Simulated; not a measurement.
# Converging the field response of a SrZrO3 (001), SrO faces film, part 3 of 3

Which settings does the induced dipole of a SrZrO3 (001), SrO faces film need, and which can be cut?

Plane-wave DFT, PBE, built-in PAW (the session's first sound run).

So far, equivalent conductor thickness p/(ε₀AE) (Å): step 2 (single point, setting first choice, PBE) 9.39; step 16 (run, box 26.2 Å (run 5), PBE) 9.30; step 17 (run, box 26.2 Å (run 6), PBE) 9.38; step 18 (run, box 26.2 Å (run 7), PBE) 9.39; step 19 (LDA) 9.32.

### Step 20. Single point, box 26.2 Å (run 7)

This step: plane-wave DFT, PBE, norm-conserving.

input.yaml

```yaml
crystal:
  lattice:
    - [4.1, 0.0, 0.0]
    - [0.0, 4.1, 0.0]
    - [0.0, 0.0, 26.2]
  atoms:
    - { symbol: Sr, position: [0.0, 0.0, 0.3435114504] }
    - { symbol: O, position: [0.5, 0.5, 0.3435114504] }
    - { symbol: Zr, position: [0.5, 0.5, 0.4217557252] }
    - { symbol: O, position: [0.0, 0.5, 0.4217557252] }
    - { symbol: O, position: [0.5, 0.0, 0.4217557252] }
    - { symbol: Sr, position: [0.0, 0.0, 0.5] }
    - { symbol: O, position: [0.5, 0.5, 0.5] }
    - { symbol: Zr, position: [0.5, 0.5, 0.5782442748] }
    - { symbol: O, position: [0.0, 0.5, 0.5782442748] }
    - { symbol: O, position: [0.5, 0.0, 0.5782442748] }
    - { symbol: Sr, position: [0.0, 0.0, 0.6564885496] }
    - { symbol: O, position: [0.5, 0.5, 0.6564885496] }
kpoints:
  mp_grid: { grid: [6, 6, 1] }
hamiltonian:
  xc: pbe
  pseudopotentials: { kind: nc }
scf:
  occupations: { method: fixed }
  convergence: { dr2_threshold: 1.0e-10 }
efield:
  axis: 3
  dipole_correction: true
  ramp_position: 0.97
  ramp_width: 0.06
  amplitude: 0.1
output:
  write_potential: true
  write_density: true
  volumetric_format: npy
```

Run with:

```bash
$ dft run input.yaml --threads 2 --pin off --max-ram 3072MiB --backend cpu --events-out ev --progress --plain --runs-dir out
```

Numbers of over 12 decimals in the logs are rounded to 6 here.

The program printed:

```text
[...]
Crystal: 12 atoms, lattice volume = 440.422 Å³
Basis set: ecut = 1240 eV, 43739 PW (Γ)
Bands: 60, of which v1, the nominal top of the filled ones, is band 48 counted from 1 (47 counted from 0)
Symmetry: 8 space group operations
k-points: 10 of 36
[...]
k-point 0: bands = [... 44 lower, 1.3825, 1.3825, 1.5230, 1.5230, 3.6192, 4.0712, 4.8013, 5.2754, ... 8 higher]
  k-point 1: bands = [... 44 lower, 1.1073, 1.3022, 1.4673, 1.4938, 3.8459, 4.2942, 5.0532, 5.8924, ... 8 higher]
  k-point 2: bands = [... 44 lower, 1.2079, 1.3956, 1.4613, 1.5186, 4.4860, 4.9178, 5.7704, 6.1850, ... 8 higher]
  k-point 9: bands = [... 44 lower, 1.5936, 1.6068, 1.6068, 1.6836, 6.3498, 6.3498, 6.5852, 6.5852, ... 8 higher]
[key lines of the parts left out:]
SCF converged after 15 iterations
Free energy (F): -8817.038346 eV
Fermi energy:    1.683638 eV
Dipole field:    D = 0.035785 V/Å  (p = 0.087098 e·Å, saw-weighted, corrected)
```

Wall time 89 s (2 threads of Arm Neoverse V2, shared host); peak memory 2.5 GiB; 2.9 min of CPU time.

The dipole corresponds to a conductor 9.376 Å thick, -0.12 % from the first choice, at 4.4 times its CPU time.

### Step 21. Single point, box 26.2 Å (run 8)

This step: plane-wave DFT, PBE, JTH PAW.

input.yaml, as its differences from that of step 20:

```diff
@@ -22,3 +22,3 @@
   xc: pbe
-  pseudopotentials: { kind: nc }
+  pseudopotentials: { kind: paw, source: jth }
 scf:
```

The program printed:

```text
[...]
k-point 0: bands = [... 44 lower, 1.3302, 1.3302, 1.4711, 1.4711, 3.5668, 4.0198, 4.7489, 5.2209, ... 8 higher]
  k-point 1: bands = [... 44 lower, 1.0571, 1.2493, 1.4152, 1.4420, 3.7934, 4.2427, 5.0007, 5.8389, ... 8 higher]
  k-point 2: bands = [... 44 lower, 1.1544, 1.3431, 1.4119, 1.4677, 4.4335, 4.8663, 5.7181, 6.1313, ... 8 higher]
  k-point 9: bands = [... 44 lower, 1.5464, 1.5584, 1.5584, 1.6361, 6.3003, 6.3003, 6.5351, 6.5351, ... 8 higher]
[key lines of the parts left out:]
SCF converged after 17 iterations
Free energy (F): -22972.680275 eV
Fermi energy:    1.636091 eV
Dipole field:    D = 0.035821 V/Å  (p = 0.087184 e·Å, saw-weighted, corrected)
```

Run time: 2 min. Hardware: 2 threads; peak memory 2.5 GiB; 3.9 min of CPU time.

The dipole corresponds to a conductor 9.385 Å thick, -0.02 % from the first choice, at 5.9 times its CPU time.

### Step 22. The series together

Times are for 2 threads of Arm Neoverse V2, shared host. The series side by side:

| no. | setting | equivalent conductor thickness p/(ε₀AE) (Å) | time | memory (GiB) |
| --- | --- | --- | --- | --- |
| 1 | first choice | 9.387 | 20 s | 0.72 |
| 2 | cutoff 250 eV | 9.392 | 8.7 s | 0.46 |
| 3 | cutoff 330 eV | 9.395 | 14 s | 0.57 |
| 4 | cutoff 600 eV | 9.387 | 35 s | 1.1 |
| 5 | mesh 1x1 | 11.38 | 2 s | 0.41 |
| 6 | mesh 2x2 | 9.609 | 3.9 s | 0.65 |
| 7 | mesh 3x3 | 9.406 | 6.4 s | 0.60 |
| 8 | mesh 12x12 | 9.387 | 60 s | 1.1 |
| 9 | vacuum 10 Å | 9.314 | 14 s | 0.57 |
| 10 | vacuum 14 Å | 9.382 | 17 s | 0.65 |
| 11 | vacuum 26 Å | 9.384 | 26 s | 0.88 |
| 12 | field 0.005 V/Å | 9.381 | 20 s | 0.72 |
| 13 | field 0.03 V/Å | 9.382 | 19 s | 0.72 |
| 14 | field 0.3 V/Å | 9.436 | 21 s | 0.73 |
| 15 | SCF threshold 1e-04 eV | 9.301 | 18 s | 0.72 |
| 16 | SCF threshold 1e-06 eV | 9.379 | 18 s | 0.73 |
| 17 | SCF threshold 1e-08 eV | 9.389 | 18 s | 0.73 |
| 18 | LDA, built-in PAW (420 eV) | 9.318 | 19 s | 0.71 |
| 19 | PBE, norm-conserving (1240 eV) | 9.376 | 89 s | 2.5 |
| 20 | PBE, JTH PAW (1380 eV) | 9.385 | 2 min | 2.5 |

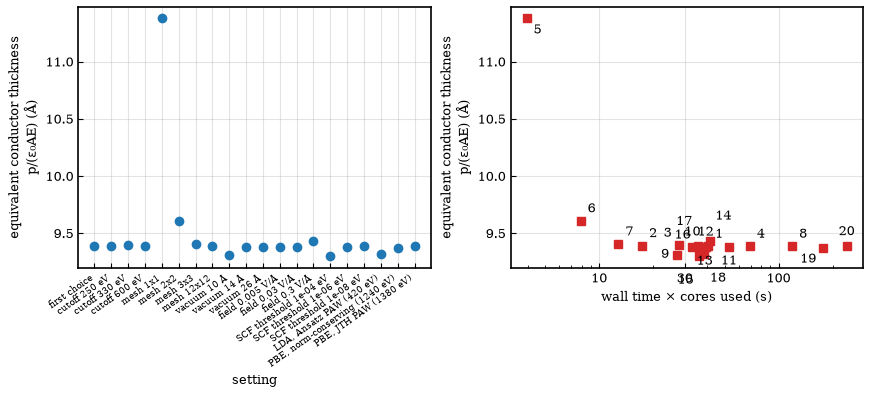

The series as plots; the last panel sets the first result against cost, with the runs numbered as in the table.

### Step 23. What came out

```yaml
equivalent_conductor_thickness_first_choice: 9.387 Å
equivalent_conductor_thickness_cutoff_600_ev: 9.387 Å
equivalent_conductor_thickness_mesh_1x1: 11.38 Å
equivalent_conductor_thickness_mesh_2x2: 9.609 Å
equivalent_conductor_thickness_vacuum_26_a: 9.384 Å
equivalent_conductor_thickness_lda_dft_paw_420_ev: 9.318 Å
```

What this shows: The first choice gives 9.39 Å. Numerical settings off by more than 1 % against it: mesh 1x1 (+21.2 %) and mesh 2x2 (+2.4 %). The cheapest single change that stays within 0.5 % is mesh 3x3, at 32 % of the CPU time. Functionals and files move it by -0.7 % (LDA, built-in PAW (420 eV)), -0.1 % (PBE, norm-conserving (1240 eV)) and under 0.1 % (PBE, JTH PAW (1380 eV)). The film is symmetric and its atoms are held, so the dipole is the electronic response to the field alone. Times of a few seconds on a shared host rank the settings only roughly. In 1 run of the series (vacuum 10 Å) the program warns that electrons reach the sawtooth's ramp, which makes dipole and work function less sure.

[Logs are printed without paths, hosts, clocks, repeated set-up lines and the standing remarks that a program may print on its own settings, such as how far it seeks lower states.]

[Hosts, paths, dates, database ids (printed as entryN), source tags and the programs' standing remarks are cut or masked in the printed files.]

[Maps of the electrostatic potential energy from the program leave out the sawtooth potential of an applied field or a dipole correction, so their vacuum need not be flat; planar profiles and work functions include it.]
